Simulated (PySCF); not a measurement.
C7H14F2Si (SMILES CC(C)(C)/C(F)=C(\[SiH3])CF)

```tsv
atom	x (Å)	y (Å)	z (Å)
C	-1.2316	0.9366	-1.1186
C	-1.1584	-0.1222	-0.0125
C	-2.2513	-1.1671	-0.2739
C	-1.4116	0.5134	1.3610
C	0.1987	-0.7891	-0.0175
F	0.1106	-2.1574	-0.0454
C	1.4277	-0.2823	0.0079
Si	2.0297	1.5097	0.0881
C	2.5762	-1.2537	-0.0294
F	3.7200	-0.6334	-0.4761
H	-0.5101	1.7309	-0.9578
H	-1.0344	0.4825	-2.0871
H	-2.2279	1.3727	-1.1397
H	-3.2240	-0.6819	-0.2969
H	-2.2634	-1.9222	0.5085
H	-2.0925	-1.6647	-1.2280
H	-2.3967	0.9735	1.3770
H	-1.3738	-0.2447	2.1402
H	-0.6680	1.2716	1.5822
H	1.0305	2.3983	0.6875
H	3.2107	1.5411	0.9471
H	2.3354	1.9427	-1.2743
H	2.3907	-2.0937	-0.7065
H	2.8017	-1.6408	0.9720
```

Geometry: GFN2-xTB.

Computed with PySCF 2.14.0, PBE0/pcSseg-1, SCF density, gas phase, non-relativistic.

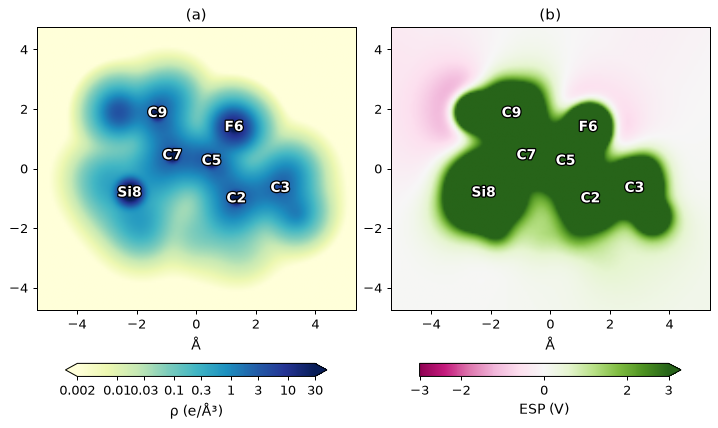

Figure 1. (a) total electron density; (b) molecular electrostatic potential on the plane of atoms C2, C5 and F6.

**What do the fields say about this system?**

- The section cuts through C, F and Si sites.
- C–C (1.33 Å): the density is about 2.3 e/Å³ at the midpoint.
- C–F (1.37 Å): ρ at the midpoint is about 2.1 e/Å³, with its minimum of 1.7 e/Å³ about 0.5 Å from C.
- C–Si (1.89 Å): ρ is about 0.89 e/Å³ halfway.
- C–C (1.50 Å): ρ is about 1.7 e/Å³ halfway.
- In this plane, outside the dense part of the molecule, the potential is most negative (−1.2 V) near F10, which lies off the plane.

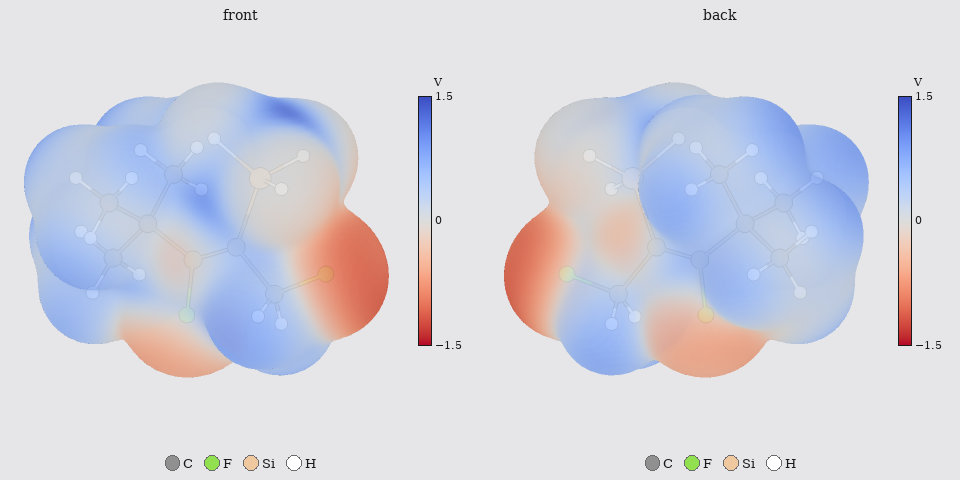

Figure 2. The molecular electrostatic potential painted on the density surface at 0.002 e/bohr³, seen from the front and from behind; red is negative and blue positive.

**Describe the electrostatic potential map.**

The most negative region (about −1.1 V) lies over F10, the most positive (about +1.0 V) over Si8.

**What dipole moment does the calculation give?**

Its dipole moment is 2.19 D.

Time and hardware: the PBE0/pcSseg-1 NMR shielding run behind this (24 atoms in its input) took 78 s of wall time on one thread of Arm Neoverse V1, with a peak memory of 1.1 GiB. The host was shared, so the time is rough.
